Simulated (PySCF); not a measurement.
**H$_{4}$F$_{4}$: geometry relaxation**

The run: geometry relaxation of H$_{4}$F$_{4}$, SMILES F.F.F.F. Method and program: PBE0-D3(BJ)/def2-TZVPD geometry optimisation, gas phase (PySCF 2.14.0).

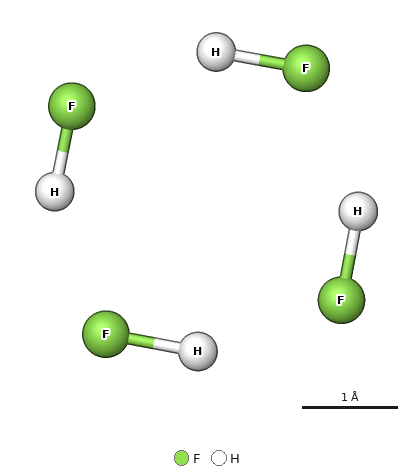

The input geometry (ball-and-stick view, seen at a tilt).

## Results in brief

- outcome: converged
- total energy: −401.628984 hartree
- dipole moment: 0.00 D
- point group: C4h
- hardware: 1 CPU thread, shared host
- wall time: 2.5 min
- peak memory: 0.79 GiB

## Input file
```
{"job": {"xc": "PBE0", "basis": "def2-TZVPD", "d3": "d3bj", "grid": 2, "kind": "geom", "shake": 0.01}, "charge": 0, "multiplicity": 1, "parts": [{"atoms": "0-1", "charge": 0, "multiplicity": 1}, {"atoms": "2-3", "charge": 0, "multiplicity": 1}, {"atoms": "4-5", "charge": 0, "multiplicity": 1}, {"atoms": "6-7", "charge": 0, "multiplicity": 1}]}
F     -1.255240     0.618626     0.059962
H     -1.186329    -0.273115     0.317376
F     -0.538859    -1.736205     0.098364
H      0.130766    -1.876484    -0.611232
F      0.166691     1.049058    -1.948474
H     -0.448453     1.202686    -1.222927
F      0.932937    -1.325907    -1.887701
H      0.843796    -0.405151    -2.155465
```

The first line tells a small driver script what to run in PySCF; the rest is the geometry in Å.

Launch command:
```bash
OMP_NUM_THREADS=1 python <driver script> task.json out
```

## Log
```
step   0  E = -401.61823907  max force = 0.024066
step   1  E = -401.62802827  max force = 0.004928
step   2  E = -401.62674378  max force = 0.008327
step   3  E = -401.62832196  max force = 0.003321
step   4  E = -401.62883574  max force = 0.004241
step   5  E = -401.62894144  max force = 0.002173
step   6  E = -401.62895507  max force = 0.001105
step   7  E = -401.62898214  max force = 0.000350
step   8  E = -401.62897960  max force = 0.000333
step   9  E = -401.62898409  max force = 0.000061
optimisation converged
```

## Trajectory as extended XYZ (Å, eV, eV/Å), 10 frames, from step=0 to step=9
```
8
Properties=species:S:1:pos:R:3:forces:R:3 step=0 energy=-10928.58894
F    -1.2552    0.6186    0.0600   -0.4877   1.2307   0.1288
H    -1.1863   -0.2731    0.3174    0.4542  -0.7985  -0.2454
F    -0.5389   -1.7362    0.0984    1.0451  -0.8090  -0.8153
H     0.1308   -1.8765   -0.6112   -1.2375   0.8318   0.9952
F     0.1667    1.0491   -1.9485   -0.3810   0.6261   0.2349
H    -0.4485    1.2027   -1.2229    0.6228  -0.7422  -0.4904
F     0.9329   -1.3259   -1.8877    0.3327   0.3281  -0.4973
H     0.8438   -0.4052   -2.1555   -0.3486  -0.6670   0.6895
8
Properties=species:S:1:pos:R:3:forces:R:3 step=1 energy=-10928.85531
F    -1.2968    0.6403    0.0973    0.1074  -0.0411  -0.1239
H    -1.1001   -0.2811    0.2244    0.0075  -0.0545   0.0177
F    -0.5093   -1.7899    0.1047   -0.1687   0.1458   0.1597
H     0.0824   -1.7547   -0.6317    0.1968  -0.0329  -0.2534
F     0.1599    1.1012   -1.9596    0.0026  -0.1668   0.0842
H    -0.4199    1.0732   -1.2066   -0.0435   0.0277   0.0396
F     0.9670   -1.3275   -1.9238   -0.1042   0.0881   0.1119
H     0.7622   -0.4079   -2.0547    0.0021   0.0337  -0.0357
8
Properties=species:S:1:pos:R:3:forces:R:3 step=2 energy=-10928.82036
F    -1.2487    0.6195    0.0427   -0.3039   0.4042   0.2087
H    -1.1009   -0.2997    0.2353    0.2467  -0.1783  -0.2313
F    -0.5094   -1.7249    0.0839   -0.1832  -0.3196   0.3510
H     0.0941   -1.7732   -0.6494    0.0518   0.3129  -0.1869
F     0.1620    1.0296   -1.9248    0.1904   0.3576  -0.4019
H    -0.4389    1.0875   -1.1905   -0.0457  -0.3289   0.2070
F     0.9247   -1.3003   -1.8741    0.2849  -0.4282  -0.1837
H     0.7625   -0.3850   -2.0731   -0.2410   0.1803   0.2371
8
Properties=species:S:1:pos:R:3:forces:R:3 step=3 energy=-10928.86331
F    -1.2729    0.6304    0.0700   -0.0819   0.1708   0.0265
H    -1.1004   -0.2908    0.2299    0.1292  -0.1235  -0.1061
F    -0.5104   -1.7576    0.0956   -0.1058  -0.0632   0.1579
H     0.0892   -1.7639   -0.6418    0.0621   0.1380  -0.1435
F     0.1613    1.0655   -1.9427    0.0948   0.0725  -0.1460
H    -0.4297    1.0803   -1.1982   -0.0500  -0.1520   0.1314
F     0.9460   -1.3143   -1.8990    0.0764  -0.1696  -0.0198
H     0.7623   -0.3962   -2.0639   -0.1248   0.1269   0.0997
8
Properties=species:S:1:pos:R:3:forces:R:3 step=4 energy=-10928.87729
F    -1.2684    0.6279    0.0620   -0.0310   0.1942  -0.0459
H    -1.0698   -0.2940    0.1956    0.0492  -0.2005   0.0228
F    -0.5108   -1.7452    0.0942   -0.0174   0.0008   0.0093
H     0.0832   -1.7340   -0.6547    0.0270   0.0353  -0.0333
F     0.1624    1.0545   -1.9346    0.1151   0.0115  -0.1570
H    -0.4265    1.0427   -1.1862   -0.1161  -0.0233   0.1649
F     0.9404   -1.3083   -1.8898    0.0298  -0.2181   0.0375
H     0.7348   -0.3901   -2.0366   -0.0567   0.2000   0.0017
8
Properties=species:S:1:pos:R:3:forces:R:3 step=5 energy=-10928.88016
F    -1.2564    0.6255    0.0445   -0.0310   0.0937   0.0133
H    -1.0586   -0.3003    0.1860    0.0189  -0.1118   0.0070
F    -0.5105   -1.7352    0.0844   -0.0297   0.0186   0.0422
H     0.0876   -1.7096   -0.6651    0.0199  -0.0267  -0.0282
F     0.1602    1.0499   -1.9319    0.0898  -0.0514  -0.0735
H    -0.4255    1.0232   -1.1746   -0.0700   0.0267   0.0669
F     0.9266   -1.3131   -1.8802    0.0090  -0.0381   0.0190
H     0.7220   -0.3869   -2.0131   -0.0070   0.0890  -0.0467
8
Properties=species:S:1:pos:R:3:forces:R:3 step=6 energy=-10928.88053
F    -1.2591    0.6241    0.0526    0.0303   0.0230  -0.0568
H    -1.0516   -0.3061    0.1739   -0.0220  -0.0224   0.0437
F    -0.5117   -1.7281    0.0856   -0.0003   0.0106  -0.0091
H     0.0856   -1.7057   -0.6674    0.0048  -0.0182   0.0014
F     0.1696    1.0324   -1.9301   -0.0476   0.0403   0.0429
H    -0.4264    1.0224   -1.1754    0.0199   0.0002  -0.0152
F     0.9220   -1.3072   -1.8756    0.0125  -0.0357  -0.0016
H     0.7170   -0.3782   -2.0136    0.0024   0.0022  -0.0053
8
Properties=species:S:1:pos:R:3:forces:R:3 step=7 energy=-10928.88127
F    -1.2552    0.6249    0.0468   -0.0062   0.0116  -0.0050
H    -1.0567   -0.3056    0.1803    0.0031  -0.0032   0.0035
F    -0.5124   -1.7278    0.0867    0.0106  -0.0098  -0.0180
H     0.0850   -1.7106   -0.6663   -0.0066   0.0016   0.0138
F     0.1674    1.0395   -1.9290   -0.0054   0.0040   0.0010
H    -0.4270    1.0228   -1.1741    0.0061   0.0006   0.0025
F     0.9261   -1.3089   -1.8782   -0.0114   0.0005   0.0043
H     0.7181   -0.3808   -2.0163    0.0099  -0.0053  -0.0020
8
Properties=species:S:1:pos:R:3:forces:R:3 step=8 energy=-10928.88120
F    -1.2579    0.6265    0.0457    0.0073  -0.0148   0.0068
H    -1.0570   -0.3029    0.1825   -0.0056  -0.0016  -0.0038
F    -0.5124   -1.7330    0.0854   -0.0098   0.0151   0.0139
H     0.0864   -1.7114   -0.6653   -0.0043  -0.0012  -0.0041
F     0.1656    1.0425   -1.9298    0.0171  -0.0037  -0.0070
H    -0.4251    1.0241   -1.1727   -0.0079   0.0015   0.0017
F     0.9226   -1.3106   -1.8769    0.0153   0.0096  -0.0166
H     0.7231   -0.3817   -2.0190   -0.0122  -0.0049   0.0091
8
Properties=species:S:1:pos:R:3:forces:R:3 step=9 energy=-10928.88132
F    -1.2569    0.6255    0.0464    0.0013   0.0003   0.0006
H    -1.0574   -0.3044    0.1820   -0.0010  -0.0014  -0.0021
F    -0.5131   -1.7307    0.0862    0.0007   0.0021  -0.0001
H     0.0853   -1.7113   -0.6652   -0.0030  -0.0009  -0.0005
F     0.1672    1.0414   -1.9296    0.0031   0.0006   0.0026
H    -0.4253    1.0244   -1.1735    0.0005  -0.0008  -0.0009
F     0.9245   -1.3100   -1.8789    0.0000   0.0015   0.0007
H     0.7210   -0.3814   -2.0175   -0.0016  -0.0015  -0.0003
```

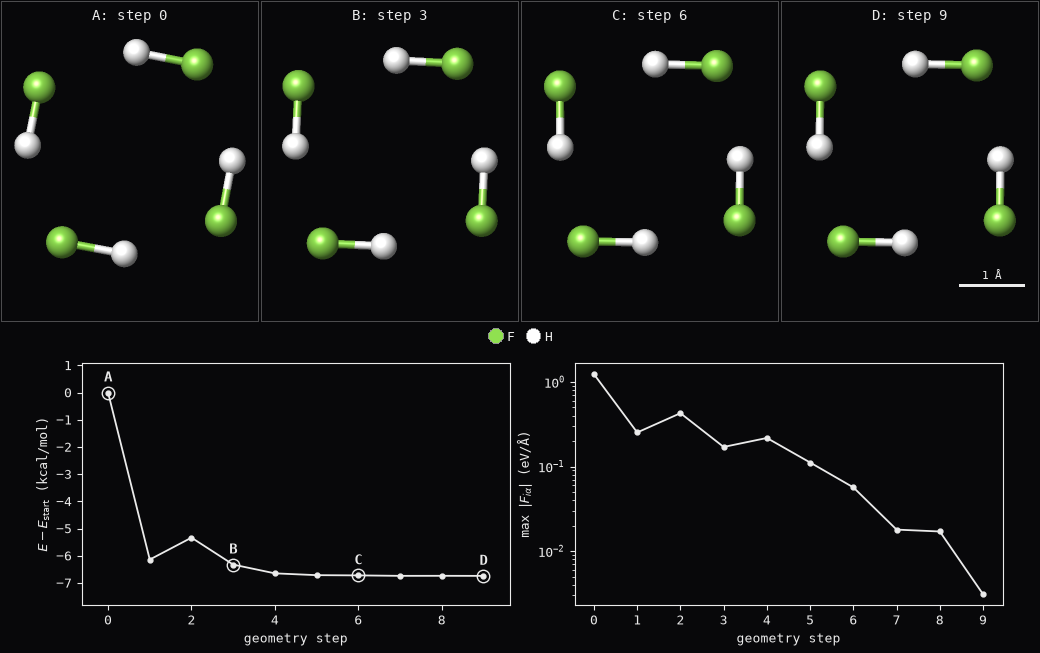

Frames of the relaxation (ball-and-stick view, seen at a tilt) above the curves, on which the letters mark them (steps are counted from 0).

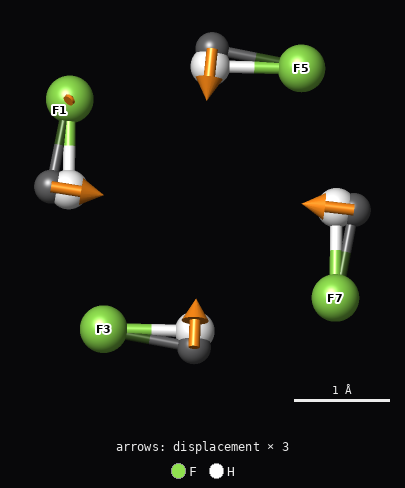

Start (faint) and end (solid) with the displacements as orange arrows, magnified 3 times (ball-and-stick view, seen at a tilt). The two geometries are laid on each other by the best rigid fit. The largest moves after the best rigid fit, 0.19 Å, are those of H2, H6 and H8. Largest moves by element: H 0.19 Å, F 0.03 Å. Among the contacts that change: F1–H2 0.931 → 0.961 Å, F3–H4 0.986 → 0.961 Å. After 9 geometry steps the energy has fallen by 6.74 kcal/mol. The largest force component goes from 1.2 to 0.0031 eV/Å. (Atoms are counted from 1 in the order of the input.)

Hardware used: one thread of Arm Neoverse N1. The machine was shared with other jobs.
